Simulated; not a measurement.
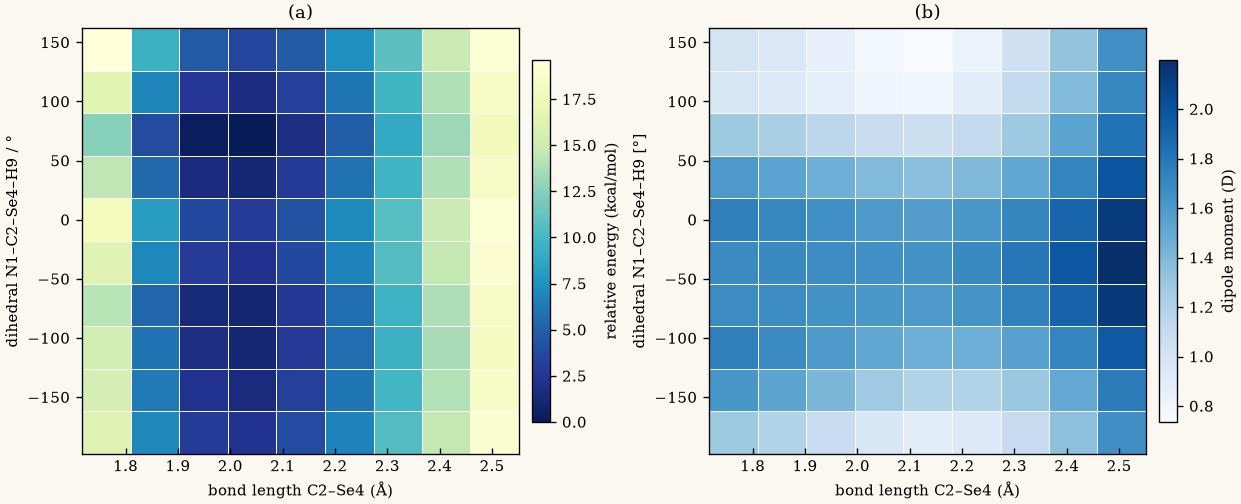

CH5NSSe, SMILES NC(S)[SeH]. Coordinates scanned: (1) bond length C2–Se4; (2) dihedral N1–C2–Se4–H9. Nothing is relaxed (all other coordinates rigid). The grid has 9 × 10 points. Points are written as (first, second). Energies are in kcal/mol, from the lowest grid point. All numbers below come from RKS PBE0-D4/def2-TZVP.

Panel (a) is the energy; panel (b) is the computed dipole moment, in D.

The picture shows one coloured cell a grid point.

> How does the dipole moment vary over the map, and what is it at the lowest grid point?

Leaving out the highest fifth of the energies, it runs from 0.74 D at (2.134 Å, 144°) to 1.97 D at (2.412 Å, −36°). At the lowest grid point, (2.041 Å, 72°), it is 1.08 D.

Time and hardware: the run behind this (9 atoms in its input) took 9.2 min of wall time on one thread of Intel Xeon Platinum 8581C (Emerald Rapids). The host was shared, so the time is rough. The program was a development build.
